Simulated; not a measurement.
# Nb-Al-Nb stack of (100) layers: phonons along a line and the smearing

Aim: see how the phonons of Nb-Al-Nb stack of (100) layers along the first symmetry line respond to the electronic smearing. The first relaxation steps of the session are not shown, so no cell shown is the starting entry, unless a step says so.

Main program and level: unnamed code; DFT LDA, scalar-relativistic, plane waves, PAW; PAW set soft_1.

### 1. The cell after earlier relaxation steps

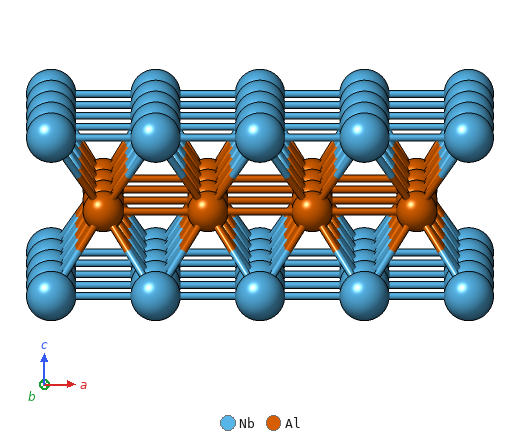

The starting structure, seen nearly edge on (niobium blue, aluminium orange). 4×4×1 cells are drawn. Some periodic images of atoms are drawn too.

The cell holds 3 atoms: 2 Nb and 1 Al. Its edges and angles: a = 2.681 Å, b = 2.681 Å, c = 31.900 Å, α = 90.0°, β = 90.0°, γ = 90.0°. Vacuum lies along c.

### 2. Relaxing tightly for phonons

Residual forces and stress shift phonon frequencies, so the cell is relaxed again, with tight thresholds and the mesh and smearing of this input. Earlier relaxation steps are not shown.

input.yaml reads:

```yaml
crystal:
  lattice:
    - [2.680897798, 0.0, 0.0]
    - [0.0, 2.680897798, 0.0]
    - [0.0, 0.0, 31.9000003]
  atoms:
    - { symbol: Nb, position: [0.0, 0.0, 0.1718009478] }
    - { symbol: Al, position: [0.5, 0.5, 0.2358934147] }
    - { symbol: Nb, position: [0.0, 0.0, 0.2999858816] }
  periodic: [true, true, false]
kpoints:
  mp_grid: { grid: [12, 12, 1] }
hamiltonian:
  xc: lda
  pseudopotentials: { kind: paw, paw: { folder: soft_1 }, xc_functional: pbe }
scf:
  occupations: { method: methfessel_paxton, width: 0.2 }
output:
  forces: true
  stress: true
  eigenvalues: true
relax:
  adjacent_minimum: "off"
  f_tol: 0.001
  max_steps: 60
  cell: { stress_2d_tol: 0.002 }
```

Launch:

```console
> dft run input.yaml --threads 4 --pin off --max-ram 12288MiB --backend cpu --events-out ev --progress --plain --runs-dir out
```

Numbers of over 12 decimals in the logs are rounded to 6 here.

What it wrote:

```text
[the first part of the log is left out]
  E_paw        = -6394.425205  (= ΣΔE_a)
  E_vpaw       = -247.861424  (= ΣTr[D̂ρ^β])
  E_aug_tail   = 0.000077  (compensation charges beyond the density's cutoff)
  E_ewald      = 27859.142454
  E_core_change = 0.907104  (= ΣΔE_core)
  E_smearing   = 0.003517  (= −TS)
  E_closure    = 0.000000  (closes the sum)
  Σ components = -9395.964583   (vs F -9395.964583, Δ=0.00e0)
--- Forces (eV/Å), atoms counted from 1 ---
  atom   1  Nb    -0.00000000     0.00000000    -0.00000543
  atom   2  Al     0.00000000     0.00000000     0.00000000
  atom   3  Nb     0.00000000     0.00000000     0.00000543
  max |Σ_I F_I| component: 1.69e-21 eV/Å
--- 2D stress c σ (N/m, compression-positive) ---
        0.000054       0.000000       0.000000
        0.000000       0.000054       0.000000
        0.000000       0.000000       0.000000
  P = ½ c Tr σ = 0.0001 N/m
--- Band table (eV; the first three rows and the last of 28) ---
  k-point 0: bands = ["-59.7646", "-59.7638", "-36.0094", "-35.9829", "-35.0168", "-35.0168", "-35.0162", "-35.0162", "-14.2114", "-10.2665", "-8.7475", "-7.9472", "-7.8696", "-6.0835", "-5.4609", "-4.7956", "-2.4387", "-2.4387", "-2.1073"]
  k-point 1: bands = ["-59.7504", "-59.7496", "-35.9951", "-35.9693", "-35.1341", "-35.1333", "-35.0067", "-35.0062", "-14.0751", "-10.0511", "-8.5527", "-7.7455", "-7.6760", "-5.9790", "-5.5062", "-5.0356", "-2.8196", "-2.3919", "-2.0689"]
  k-point 2: bands = ["-59.7113", "-59.7106", "-35.9558", "-35.9317", "-35.4465", "-35.4450", "-34.9792", "-34.9786", "-13.6827", "-9.5087", "-8.1757", "-7.1471", "-7.0500", "-5.8107", "-5.6882", "-5.5642", "-3.3311", "-2.2646", "-1.9486"]
  k-point 27: bands = ["-59.3386", "-59.3381", "-36.3795", "-36.3795", "-36.3779", "-36.3779", "-35.5967", "-35.5831", "-9.7687", "-9.4777", "-7.9315", "-7.9315", "-6.3390", "-6.3390", "-5.2386", "-2.6469", "-2.0298", "-2.0298", "-1.5028"]
--- Relaxed structure (4 steps of the walk, 4 accepted, 1 SCFs on fresh bases) ---
  F+E_penalty+E_count = -9395.96458295 eV   max|allowed force component| = 5.433e-6 eV/Å   (the final SCF, on the basis selected at the relaxed cell)
  cell:  # Å, volume = 229.3925 Å³
    - [2.681602, 0, 0.0]
    - [0, 2.681602, 0.0]
    - [0.0, 0.0, 31.9000003]
  atoms:
    - { symbol: Nb, position: [0, 0, 0.171882] }
    - { symbol: Al, position: [0.5, 0.5, 0.235893] }
    - { symbol: Nb, position: [0, 0, 0.299905] }
```

Wall time 9.7 s (4 threads of Arm Neoverse V2, shared host); peak memory 0.52 GiB; 36 s of CPU time.

Little changed from the start: no atom moved by 0.005 Å and no cell edge by 0.1 %.

This step gave:

| Quantity | Value |
| --- | --- |
| metallic on mesh | yes |
| gap on the k-mesh | 0 eV |

### 3. Phonons along a line: Fermi–Dirac smearing of 0.1 eV

The smearing blurs the Fermi surface that screens the phonons; a Fermi–Dirac width is an electronic temperature.

input.yaml reads:

```yaml
crystal:
  lattice:
    - [2.6816017585, 0.0, 0.0]
    - [0.0, 2.6816017585, 0.0]
    - [0.0, 0.0, 31.9000003]
  atoms:
    - { symbol: Nb, position: [0.0, 0.0, 0.1718818919] }
    - { symbol: Al, position: [0.5, 0.5, 0.2358934147] }
    - { symbol: Nb, position: [0.0, 0.0, 0.2999049375] }
  periodic: [true, true, false]
kpoints:
  mp_grid: { grid: [16, 16, 1] }
hamiltonian:
  xc: lda
  pseudopotentials: { kind: paw, paw: { folder: soft_1 }, xc_functional: pbe }
scf:
  occupations: { method: fermi_dirac, width: 0.1 }
output:
  eigenvalues: true
phonons:
  method: dfpt
  qpoints:
    - [0, 0, 0]
    - [0.0, 0.0625, 0.0]
    - [0.0, 0.1875, 0.0]
    - [0.0, 0.3125, 0.0]
    - [0.0, 0.4375, 0.0]
```

What it wrote:

```text
Warning: crystal.symmetry: narrowed to the stabiliser of the run's FFT grids — unitary ops 16 → 8. A phonons.method: dfpt run fills in the rows of the dynamical matrix that it does not solve by its symmetry operations, which is exact only for operations that map its FFT grids onto themselves: filled in by any other, the frequencies could depend on the order in which like atoms are typed, or, by more than the grids' own error, on where the crystal sits among the grids' points. Excluded: 8 operations. The run can therefore solve more perturbations, solve them on more k-points, or both, and cost more. [rest of the remark cut]
[...]
Crystal: 3 atoms, lattice volume = 229.393 Å³
Basis set: ecut = 420 eV, 4519 PW (Γ), exchange–correlation on 36×36×432 points (8 copies of the dense FFT grid, shifted against one another)
Bands: 19, of which v1, the nominal top of the filled ones, is band 15 counted from 1 (14 counted from 0)
Symmetry: 16 space group operations
k-points: 45 of 256 (irreducible under 8 space group operations)
[...]
SCF iter   1: F=—  HF=-9398.603904 eV  |F-HF|=—  |Δ(HF+E_count)|=         —  Δρ=3.90e-2  dr2=1.67e1  ethr=3.10e-3  ⟨swp⟩=13.4  Hψ=7697  notcnv=0
[...]
SCF iter  12: F=-9396.005002 eV  HF=-9396.005002 eV  |F-HF|=1.82e-11  |Δ(HF+E_count)|=  3.87e-10  Δρ=1.25e-8  dr2=6.03e-13  ethr=1.00e-12  ⟨swp⟩=14.0  Hψ=7260  notcnv=0
SCF 1 converged in 12 iterations: F = -9396.005002 eV  dr2 = 6.03e-13
[...]
NSCF: frozen V_eff on 45 k-points
WARN: eigensolver did not converge in 2 slots of this pass, the one above among them; of largest residual over every band (k=1): 1 band(s) unlocked (lowest unlocked band 18, counted from 0; max residual 4.92e-4 eV among the unlocked bands, 4.92e-4 eV over every band); of lowest unlocked band (k=1): band 18
[...]
DFPT response loops at q = (0, 0, 0) (fractional): preconditioner auto → none (partly filled bands, converged f_vac=0.709); β = 0.50; Broyden in place of MSR1
[...]
SCF converged after 12 iterations
Free energy (F): -9396.005002 eV
[...]
Internal energy: -9395.879815 eV  (E = F + TS)
E sigma→0 (E₀):  -9395.942408 eV
Entropy (-TS):   -0.125187 eV (-41.729 meV/atom)
Fermi energy:    -5.213154 eV
[...]
--- Band table (eV; the first three rows and the last of 45) ---
  k-point 0: bands = [... 11 lower, -7.9542, -7.8770, -6.0848, -5.4607, -4.7895, -2.4392, -2.4392, -2.1087]
  k-point 1: bands = [... 11 lower, -7.8443, -7.7677, -6.0263, -5.4821, -4.9278, -2.6711, -2.4127, -2.0907]
  k-point 2: bands = [... 11 lower, -7.4661, -7.4486, -5.8467, -5.6071, -5.2976, -3.1232, -2.3369, -2.0153]
  k-point 44: bands = [... 11 lower, -7.9266, -6.3376, -6.3376, -5.2406, -2.6514, -2.0278, -2.0278, -1.4876]
--- Phonons (Γ-DFPT): 6 representative perturbations + reference (Σ response iterations 33) ---
  ASR residual: 1.273e-3 → 0.000e0 eV/Å²; symmetrization residual: 3.382e-6 eV/Å²
  The last average, over the group as it would stand without the narrowing to the FFT grids, took up to 1.850e-7 eV/Å² of the zone centre's force constants
  ASR residual per site (eV/Å²): 1.27e-3 1.02e-5 1.27e-3
  Γ frequencies (cm⁻¹): 0.00 0.00 0.00 96.31 96.31 121.50 236.16 236.16 342.18
  non-analytic LO–TO correction: not included (Born effective charges unavailable; polar crystals: no LO–TO splitting at Γ)
--- Phonons (arbitrary-q DFPT): 5 explicit q-points ---
  q = [0, 0, 0] (of the zone-centre solve; hermiticity 6.67e-7, symmetrization 7.51e-13, taken by the last average 1.82e-8): -0.00 0.00 0.00 96.31 96.31 121.50 236.16 236.16 342.18
  q = [0, 0.0625, 0] (9 solved perturbations on 144 of 256 k-point pairs; hermiticity 5.69e-7, symmetrization 1.92e-9, taken by the last average 2.15e-8): -14.37 10.27 44.78 94.80 106.15 119.56 235.28 241.03 343.28
[...]
sum rule: each row above includes the acoustic sum rule's correction from the zone centre's row sums; it moved no ω² by more than (1.93 cm⁻¹)²
```

Elapsed: 9.7 min, on 4 threads; peak memory 1.7 GiB; 38 min of CPU time.

Each wavevector solved by linear response. The frequency by |q| along the line; 7 of 9 lines:

```csv
|q| along the line (Å⁻¹),mode 1 (cm⁻¹),mode 2 (cm⁻¹),mode 3 (cm⁻¹),mode 4 (cm⁻¹),mode 5 (cm⁻¹),mode 6 (cm⁻¹),mode 7 (cm⁻¹)
0.000,0,0,0,96.3,96.3,122,236
0.146,-14.4,10.3,44.8,94.8,106,120,235
0.439,-20.9,58.8,82.0,86.5,145,145,229
0.732,-25.5,67.7,84.2,110,167,182,222
1.025,-34.1,65.5,69.2,121,194,212,218
```

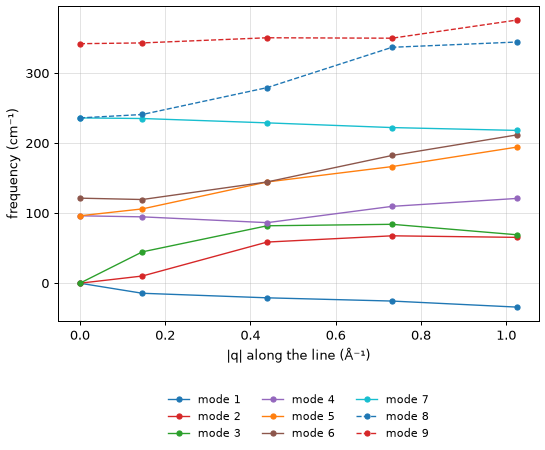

Frequency, plotted against |q| along the line.

### 4. Wavevectors along a line: Fermi–Dirac smearing of 0.25 eV

Each wavevector is solved by itself, so no interpolation smooths a dip of the branch.

input.yaml, as its differences from that of step 3:

```diff
@@ -16,3 +16,3 @@
 scf:
-  occupations: { method: fermi_dirac, width: 0.1 }
+  occupations: { method: fermi_dirac, width: 0.25 }
 output:
```

Wider smearing eases the sum over k-points of a metal but moves the result away from its zero-temperature value.

What it wrote:

```text
[...]
band count auto-derived: 22 (N_el = 29.0; filled up to band 15; 19 by the electrons, moments and atoms)
[...]
Crystal: 3 atoms, lattice volume = 229.393 Å³
Basis set: ecut = 420 eV, 4519 PW (Γ), exchange–correlation on 36×36×432 points (8 copies of the dense FFT grid, shifted against one another)
Bands: 22, of which v1, the nominal top of the filled ones, is band 15 counted from 1 (14 counted from 0)
Symmetry: 16 space group operations
k-points: 45 of 256 (irreducible under 8 space group operations)
[...]
SCF iter   1: F=—  HF=-9398.844512 eV  |F-HF|=—  |Δ(HF+E_count)|=         —  Δρ=3.83e-2  dr2=1.59e1  ethr=3.10e-3  ⟨swp⟩=13.6  Hψ=9053  notcnv=0
[...]
SCF iter  12: F=-9396.295236 eV  HF=-9396.295236 eV  |F-HF|=9.09e-12  |Δ(HF+E_count)|=   7.82e-9  Δρ=1.09e-8  dr2=3.90e-13  ethr=1.00e-12  ⟨swp⟩=15.6  Hψ=8701  notcnv=0
SCF 1 converged in 12 iterations: F = -9396.295236 eV  dr2 = 3.90e-13
[...]
SCF converged after 12 iterations
Free energy (F): -9396.295236 eV
[...]
Internal energy: -9395.655994 eV  (E = F + TS)
E sigma→0 (E₀):  -9395.975615 eV
Entropy (-TS):   -0.639243 eV (-213.081 meV/atom)
Fermi energy:    -5.099480 eV
[...]
--- Band table (eV; the first three rows and the last of 45) ---
  k-point 0: bands = [... 11 lower, -7.8828, -7.8059, -6.0157, -5.4198, -4.7387, -2.3616, -2.3616, -2.0321, ... 3 higher]
  k-point 1: bands = [... 11 lower, -7.7727, -7.6965, -5.9567, -5.4397, -4.8755, -2.5957, -2.3351, -2.0185, ... 3 higher]
  k-point 2: bands = [... 11 lower, -7.3942, -7.3770, -5.7749, -5.5589, -5.2436, -3.0539, -2.2593, -1.9387, ... 3 higher]
  k-point 44: bands = [... 11 lower, -7.8461, -6.2631, -6.2631, -5.1590, -2.5777, -1.9568, -1.9568, -1.4083, ... 3 higher]
[...]
ASR residual: 3.217e-3 → 0.000e0 eV/Å²; symmetrization residual: 2.848e-6 eV/Å²
[...]
ASR residual per site (eV/Å²): 3.22e-3 3.47e-5 3.22e-3
  Γ frequencies (cm⁻¹): 0.00 0.00 0.00 93.80 93.80 121.26 235.45 235.45 346.18
[...]
--- Phonons (arbitrary-q DFPT): 5 explicit q-points ---
[...]
```

Run time: 12 min. Hardware: 4 threads; peak memory 1.8 GiB; 46 min of CPU time.

Each wavevector solved by linear response. Table of frequency by |q| along the line; 7 of 9 lines:

```csv
|q| along the line (Å⁻¹),mode 1 (cm⁻¹),mode 2 (cm⁻¹),mode 3 (cm⁻¹),mode 4 (cm⁻¹),mode 5 (cm⁻¹),mode 6 (cm⁻¹),mode 7 (cm⁻¹)
0.000,0,0,0,93.8,93.8,121,235
0.146,-12.0,10.0,46.0,92.4,105,121,235
0.439,-20.1,60.6,84.4,90.3,147,148,229
0.732,-14.5,72.6,91.3,112,176,192,223
1.025,-1.89,67.2,91.5,140,198,218,219
```

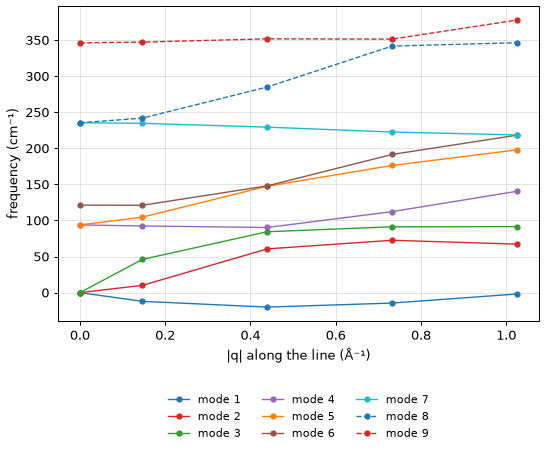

Frequency against |q| along the line.

Against step 3 (now smearing width 0.25 eV), the free energy moves by -96.7 meV an atom.

### 5. Wavevectors along a line: Fermi–Dirac smearing of 0.04 eV

Each wavevector is solved by itself, so no interpolation smooths a dip of the branch.

input.yaml, as its differences from that of step 4:

```diff
@@ -16,3 +16,3 @@
 scf:
-  occupations: { method: fermi_dirac, width: 0.25 }
+  occupations: { method: fermi_dirac, width: 0.04 }
 output:
```

Narrower smearing comes nearer the zero-temperature value but asks more of the mesh.

What it wrote:

```text
[...]
Crystal: 3 atoms, lattice volume = 229.393 Å³
Basis set: ecut = 420 eV, 4519 PW (Γ), exchange–correlation on 36×36×432 points (8 copies of the dense FFT grid, shifted against one another)
Bands: 19, of which v1, the nominal top of the filled ones, is band 15 counted from 1 (14 counted from 0)
Symmetry: 16 space group operations
k-points: 45 of 256 (irreducible under 8 space group operations)
[...]
SCF iter   1: F=—  HF=-9398.569553 eV  |F-HF|=—  |Δ(HF+E_count)|=         —  Δρ=3.91e-2  dr2=1.71e1  ethr=3.10e-3  ⟨swp⟩=14.3  Hψ=7911  notcnv=0
[...]
SCF iter  12: F=-9395.950662 eV  HF=-9395.950662 eV  |F-HF|=2.49e-10  |Δ(HF+E_count)|=  7.97e-10  Δρ=5.19e-8  dr2=6.13e-12  ethr=1.00e-12  ⟨swp⟩=14.9  Hψ=7690  notcnv=0
SCF 1 converged in 12 iterations: F = -9395.950662 eV  dr2 = 6.13e-12
[...]
SCF converged after 12 iterations
Free energy (F): -9395.950662 eV
[...]
Internal energy: -9395.929403 eV  (E = F + TS)
E sigma→0 (E₀):  -9395.940033 eV
Entropy (-TS):   -0.021260 eV (-7.087 meV/atom)
Fermi energy:    -5.262268 eV
[...]
--- Band table (eV; the first three rows and the last of 45) ---
  k-point 0: bands = [... 11 lower, -7.9870, -7.9098, -6.1132, -5.4834, -4.8146, -2.4701, -2.4701, -2.1396]
  k-point 1: bands = [... 11 lower, -7.8770, -7.8004, -6.0548, -5.5053, -4.9535, -2.7014, -2.4436, -2.1203]
  k-point 2: bands = [... 11 lower, -7.4988, -7.4813, -5.8758, -5.6317, -5.3241, -3.1518, -2.3678, -2.0463]
  k-point 44: bands = [... 11 lower, -7.9574, -6.3683, -6.3683, -5.2689, -2.6797, -2.0581, -2.0581, -1.5205]
[...]
ASR residual: 1.930e-4 → 0.000e0 eV/Å²; symmetrization residual: 4.250e-6 eV/Å²
[...]
ASR residual per site (eV/Å²): 1.93e-4 2.81e-6 1.93e-4
  Γ frequencies (cm⁻¹): 0.00 0.00 0.00 97.30 97.30 127.55 236.18 236.18 342.10
[...]
--- Phonons (arbitrary-q DFPT): 5 explicit q-points ---
[...]
```

Wall time 9.2 min (4 threads); peak memory 1.7 GiB; 36 min of CPU time.

Each wavevector solved by linear response. Table of frequency by |q| along the line; 7 of 9 lines:

```csv
|q| along the line (Å⁻¹),mode 1 (cm⁻¹),mode 2 (cm⁻¹),mode 3 (cm⁻¹),mode 4 (cm⁻¹),mode 5 (cm⁻¹),mode 6 (cm⁻¹),mode 7 (cm⁻¹)
0.000,0,0,0,97.3,97.3,128,236
0.146,-15.6,10.3,45.9,95.6,107,122,235
0.439,-20.6,58.4,79.7,87.7,142,145,229
0.732,-23.6,64.3,86.4,109,160,172,222
1.025,-46.2,59.5,65.4,115,193,209,218
```

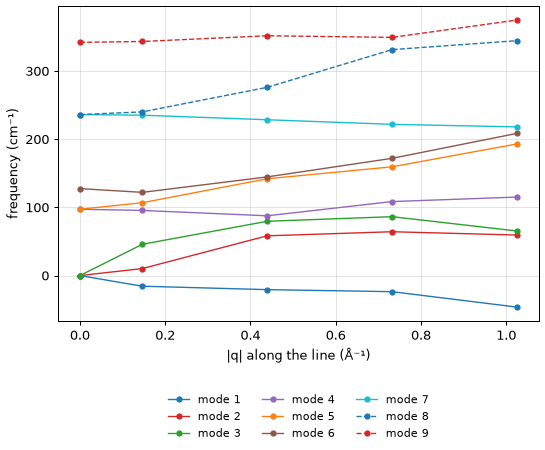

Frequency against |q| along the line.

Against step 3 (now smearing width 0.04 eV), the free energy moves by +18.1 meV an atom.

(Part 1 of 2 ends here.)

[Logs are printed without paths, hosts, clocks, repeated set-up lines and the standing remarks that a program may print on its own settings, such as how far it seeks lower states.]

[Hosts, paths, dates, database ids (printed as entryN), source tags and the programs' standing remarks are cut or masked in the printed files.]
